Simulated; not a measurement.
# Ionisation energy of 2H-WS₂ under honeycomb ZnO

2H-WS₂ under honeycomb ZnO between vacuum on both sides (PBE-D3(BJ), 18 × 18 k-points in the plane). The curve is the electrostatic potential energy of an electron, averaged over planes parallel to the surface; zero is the valence edge.

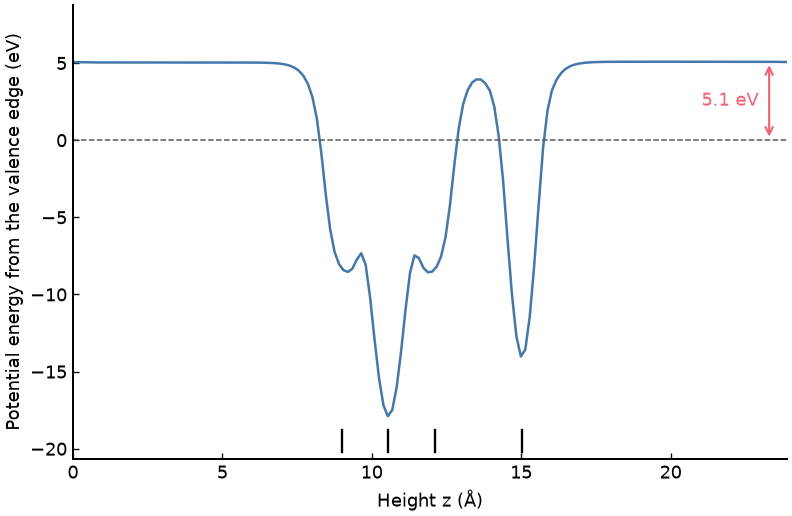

Away from the layers the potential is flat, and its height above the valence edge is the ionisation energy: 5.1 eV on the upper face and 5.0 eV on the lower one. The ticks at the foot mark the four atomic layers, 6.0 Å from the first to the last. Near the atoms the curve depends on how their cores are smoothed; only its flat parts count here. PBE puts the valence edge too high as a rule, so measured ionisation energies tend to be larger. Both sheets share one cell in the plane, so at least one of them is strained.

Unless a measurement is named, the values are calculated.

Run time: 24 s on 2 threads of Intel Xeon at 2.70GHz, shared host (SCF, bands and DOS, PBE-D3(BJ), ZnWS2O, 5 atoms, k-mesh 18×18×1, cutoff 420 eV).
